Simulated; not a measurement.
TbO₂ (space group Fm-3m, No. 225): the geometry relaxed (final pressure about 1.7 GPa) with the program, DFT, PAW plane waves, lda+U; the starting structure was generated, so it need not be a known form of this composition.

```cif
data_structure
_symmetry_space_group_name_H-M 'P 1'
_symmetry_Int_Tables_number 1
_cell_length_a 5.1925
_cell_length_b 5.1925
_cell_length_c 5.1925
_cell_angle_alpha 90.000
_cell_angle_beta 90.000
_cell_angle_gamma 90.000
_cell_volume 140.00
loop_
_atom_site_label
_atom_site_type_symbol
_atom_site_fract_x
_atom_site_fract_y
_atom_site_fract_z
_atom_site_occupancy
Tb1 Tb 0.00000 0.00000 0.00000 1
O1 O 0.75000 0.75000 0.25000 1
O2 O 0.25000 0.75000 0.25000 1
Tb2 Tb 0.00000 0.50000 0.50000 1
O3 O 0.75000 0.25000 0.75000 1
O4 O 0.25000 0.25000 0.75000 1
Tb3 Tb 0.50000 0.00000 0.50000 1
O5 O 0.25000 0.75000 0.75000 1
O6 O 0.75000 0.75000 0.75000 1
Tb4 Tb 0.50000 0.50000 0.00000 1
O7 O 0.25000 0.25000 0.25000 1
O8 O 0.75000 0.25000 0.25000 1
```

Describe the stacking along [111], with columns A (0, 0), B (1/3, 2/3), C (2/3, 1/3) of the hexagonal mesh spanned by (a − b)/2 and (b − c)/2.

Tb(A) – O(B) – O(A) – Tb(B) – O(C) – O(B) – Tb(C) – O(A) – O(C) (nine layers in 8.99 Å).

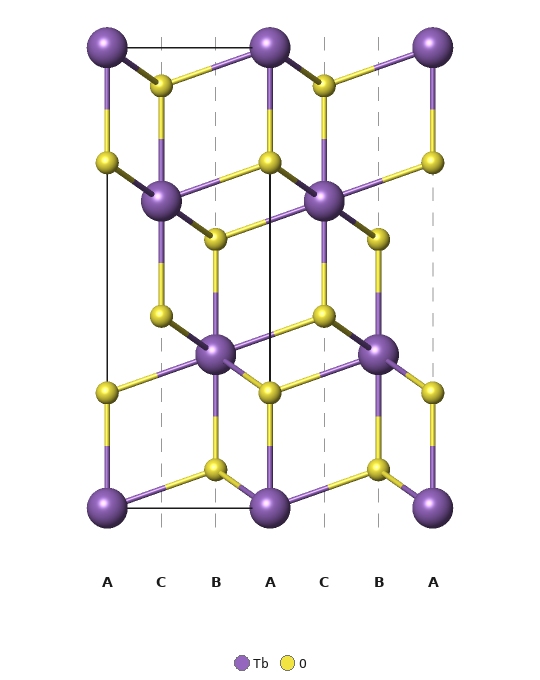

Projection along an edge of the hexagonal mesh, stacking direction [111] upwards. The dashed lines mark the three columns A (0, 0), B (1/3, 2/3) and C (2/3, 1/3). The box is the hexagonal cell of the face-centred cubic lattice. The sequence starts with the first layer at or above the cell's origin.

Run time: the run behind this (6 atoms in its input) needed 15 s of wall time on 2 threads of AMD EPYC 9R45 (Zen 5). Command: `dft run input.yaml --threads 2 --pin off --max-ram 4096MiB --backend cpu --events-out ev --progress --plain --runs-dir out`. The host was shared, and the program was a development build.
